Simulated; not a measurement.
# The potential step between two gates: 2H-MoTe2 bilayer, 2H (AA')

Two oppositely charged gates put a neutral stack in a displacement field D. The voltage between them is D/ε₀ times an electrical distance, shorter than the real one because the stack screens.

How it was computed: unnamed code, plane waves with PAW datasets (the program's set soft_2), PBEsol-D3(BJ); isolated slab, charged sheets 4 Å from the outer atoms behind model barriers, atoms held. Voltages count from the uncharged case.

| run | D/ε₀ (V/nm) | step in an electron's potential, upper less lower gate (eV) |
| --- | --- | --- |
| run 1 | −3.619 | −2.205 |
| run 2 | −1.810 | −1.103 |
| run 3 | 0.000 | 0.000 |
| run 4 | 1.810 | 1.103 |
| run 5 | 3.619 | 2.204 |
| run 6 | 5.428 | ? |

Q: Estimate the withheld value from the rows shown.

A least-squares line through the 5 rows shown has slope 0.6092 and intercept −0.0002; no row lies more than 0.001 eV off it. The size of the slope, 0.609 nm, is the electrical distance; the sheets are 1.830 nm apart, and screening reaches beyond the outer atoms. At 5.428 it gives 0.6092 × 5.428 + (−0.0002) = 3.307 eV, beyond the rows fitted. Rounding and scatter of the rows alone allow about ±0.001 eV there.

The run itself gives 3.306 eV: a miss of −0.001 eV, or 0.0 % of the value. Screening stays linear to within 1 % over this range.

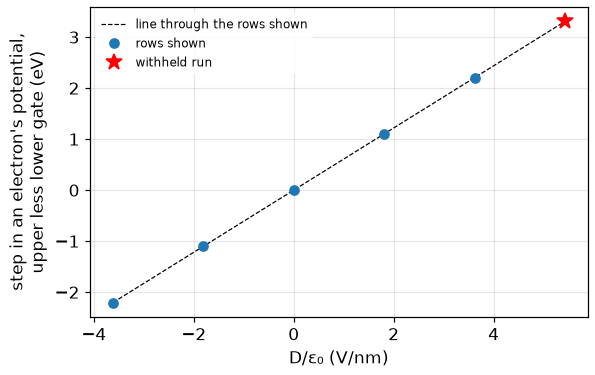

The fit and the withheld run.

Caveats: The gates are model sheets, not atoms. Spin-orbit coupling is left out, which changes the bands of elements this heavy.

Wall times in the study that this comes from, which may hold more runs than are used here (PBEsol-D3(BJ), Te2Mo, 6 atoms, cutoff 420 eV), all on 4 threads of Arm Neoverse V2, shared host:

| run | k-mesh | runs | wall time |
| --- | --- | --- | --- |
| cell relaxation | 12×12×1 | 1 | 66 s |
| SCF, bands and DOS | 24×24×1 | 3 | 90 to 100 s each |
| SCF and bands | 24×24×1 | 3 | 91 to 93 s each |
